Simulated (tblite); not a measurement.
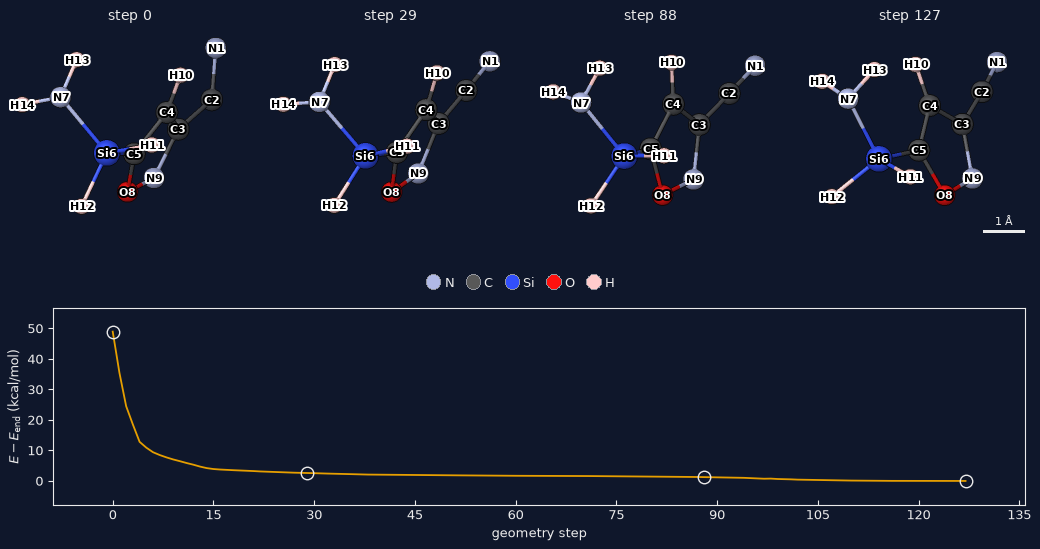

Frames of a relaxation of C₄H₅N₃OSi (charge −1, multiplicity 2), marked on the history of the run. The picture is a ball-and-stick view, seen from a free direction.

Computed with GFN2-xTB geometry optimisation, gas phase in tblite 0.8.0. 

**What happens along the run?**

The largest move after the best rigid fit is that of H10, 1.22 Å. By element the largest moves are H 1.22 Å, N 1.03 Å, O 1.01 Å, C 0.49 Å, Si 0.26 Å. Near-neighbour distances that change, for instance: N1–C2 1.284 → 1.164 Å, O8–N9 1.317 → 1.421 Å, C2–C3 1.468 → 1.384 Å, C5–O8 1.310 → 1.390 Å. Bond angles that change, for instance: N1–C2–C3 117.4° → 176.5°, N7–Si6–H12 112.9° → 102.5°, C4–C5–Si6 123.3° → 132.5°. Among other motions, torsion angles change about C5–Si6 by about 65°. Over 127 geometry steps the energy falls by 48.9 kcal/mol. The run took 0.76 s on 1 thread of Arm Neoverse V2 (shared host). From step 0 to 29: N1 moves most (0.89 Å), energy −46.3 kcal/mol. From step 29 to 88: H10 moves most (0.78 Å), energy −1.35 kcal/mol. From step 88 to 127: O and H atoms move most (0.63 Å), energy −1.26 kcal/mol.

| step | E − E(0), kcal/mol |
| --- | --- |
| 0 | 0.00 |
| 1 | -13.52 |
| 2 | -24.44 |
| 3 | -30.44 |
| 4 | -36.12 |
| 5 | -38.03 |
| 6 | -39.53 |
| 7 | -40.45 |
| 8 | -41.22 |
| 9 | -41.90 |
| 10 | -42.47 |
| 16 | -45.21 |
| 22 | -45.84 |
| 28 | -46.29 |
| 35 | -46.67 |
| 41 | -46.92 |
| 47 | -47.06 |
| 53 | -47.14 |
| 59 | -47.25 |
| 65 | -47.29 |
| 72 | -47.37 |
| 78 | -47.46 |
| 84 | -47.59 |
| 90 | -47.76 |
| 96 | -48.13 |
| 102 | -48.52 |
| 109 | -48.81 |
| 115 | -48.92 |
| 121 | -48.93 |
| 127 | -48.95 |
